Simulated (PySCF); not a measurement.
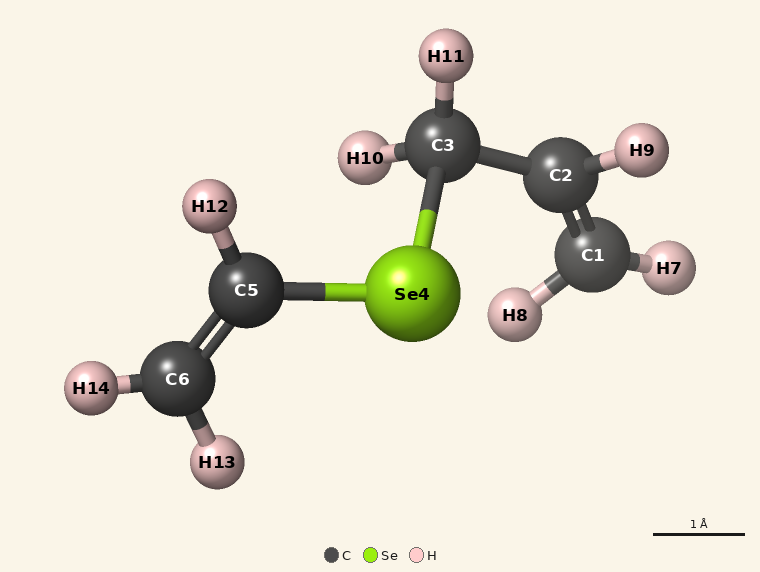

Numbered structure. Geometry: a frame of a GFN2-xTB molecular-dynamics simulation, not a minimum.

Estimate the angles C1–C2–C3, C1–C2–H9, C2–C1–H7, C2–C3–Se4, C2–C3–H11, C3–C2–H9, C3–Se4–C5, Se4–C3–H11, Se4–C5–C6, Se4–C5–H12, C5–C6–H13, C5–C6–H14.

```tsv
angle	degrees
C1–C2–C3	131.2
C1–C2–H9	111.5
C2–C1–H7	134.5
C2–C3–Se4	102.8
C2–C3–H11	111.5
C3–C2–H9	114.4
C3–Se4–C5	103.2
Se4–C3–H11	108.3
Se4–C5–C6	120.2
Se4–C5–H12	115.9
C5–C6–H13	122.3
C5–C6–H14	126.9
```

Timing: the PBE0/pcSseg-1 NMR shielding run behind this (14 atoms in its input) took 42 s (wall time) on one thread (processor not recorded).
